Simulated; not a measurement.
# States layer by layer in Y/Al(100)

The density of states of Y/Al(100), projected onto the atoms of each layer (PBE, 5 × 5 k-points in the plane). Symbols along the top name the layers, the dashed line is the Fermi level. The brightest or darkest 1 % of values share one colour.

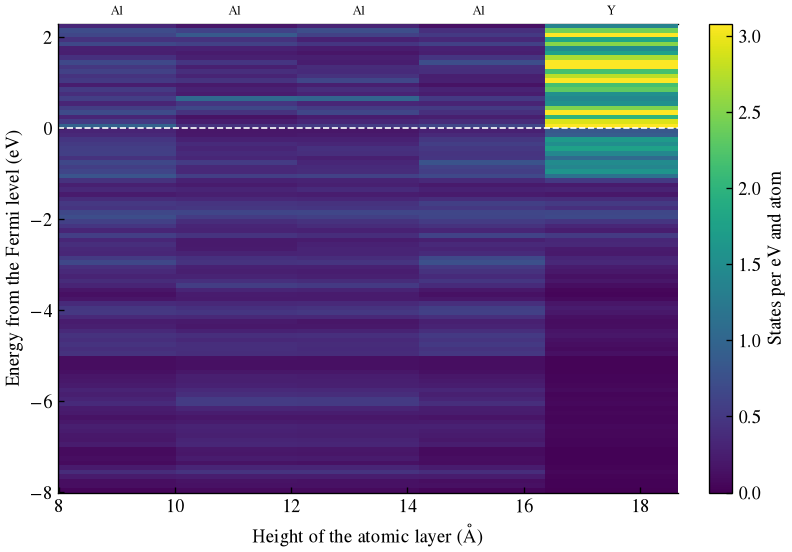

Within 1 eV of the Fermi level the Y layer at 17.5 Å has the most states, 1.83 per eV and atom, and the Al layers at 11.0 and 13.2 Å the fewest, 0.37. There is one Y atom to 16.4 Å² of surface. Y sits on the upper face alone, in hollows; whether it would rather sit elsewhere isn't told here. The lower face is bare. Only some of the empty bands were computed, so the map stops below the last of them and may lack states near its top.

The run (relaxation of atoms and DOS, PBE, YAl8, 18 atoms, k-mesh 5×5×1, cutoff 420 eV) took 95 s on 4 threads of AMD EPYC 7R43 (Zen 3), shared host.
